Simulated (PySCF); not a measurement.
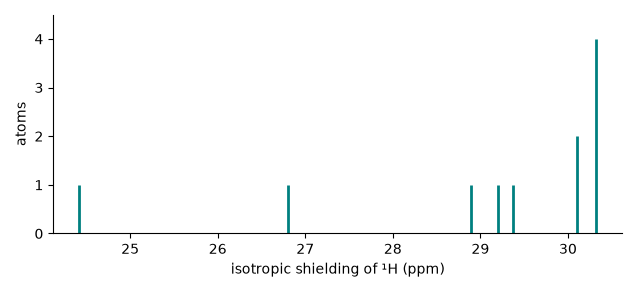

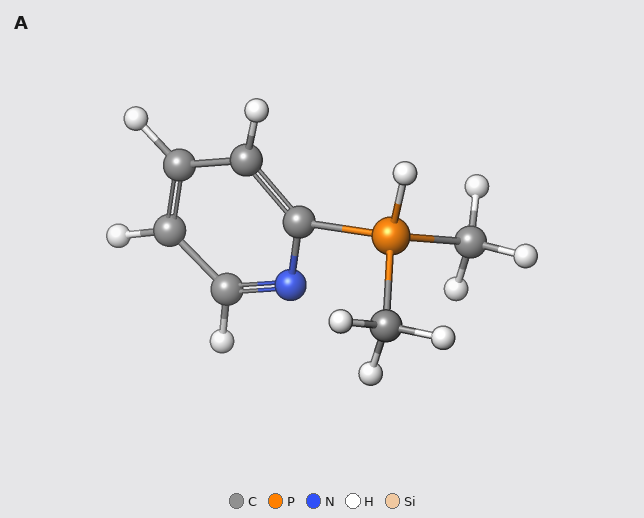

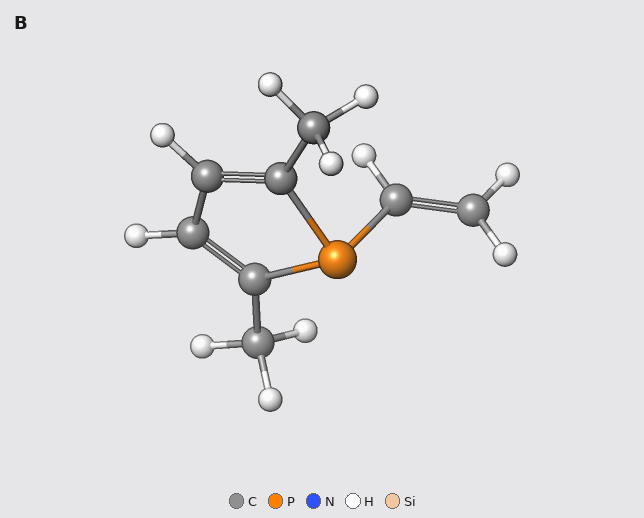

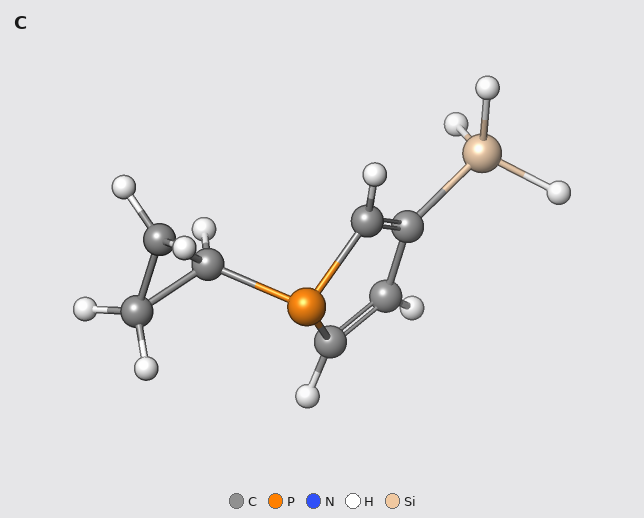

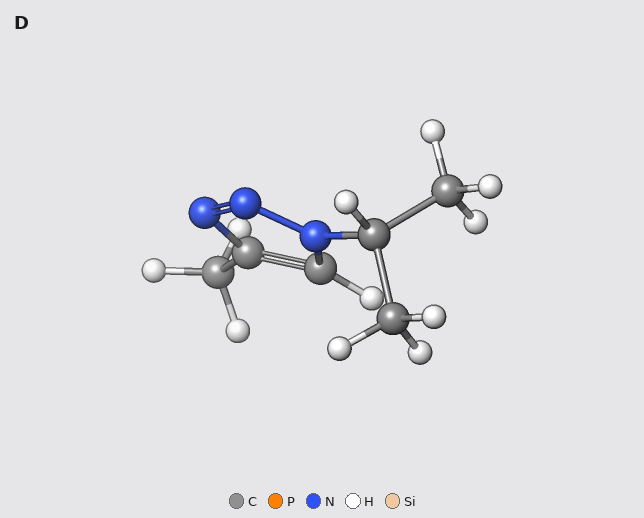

The sticks are computed shieldings of one of the molecules, for one fixed geometry (GFN2-xTB) with near-equal lines merged to their mean. Low shielding means a high chemical shift. Method: GIAO PBE0/pcSseg-1 NMR shielding, non-relativistic, gas phase (PySCF 2.14.0).

### Match the spectrum to a structure.

D, `Cc1cn(C(C)C)nn1`. Its 11 H atoms give lines at 24.42, 26.80, 28.89, 29.21, 29.37, 30.10 (2 atoms), 30.32 (4 atoms) ppm.

The geometry is semi-empirical. Around P, Si such bond lengths and angles can be off by a tenth of an ångström or more and by several degrees, and values that hang on the shape move with them.

Time and hardware: 4 timed runs behind this (PBE0/pcSseg-1 NMR shielding; inputs of 20 atoms) took 1.7 to 2.3 min of wall time each, on one thread (processor not recorded).
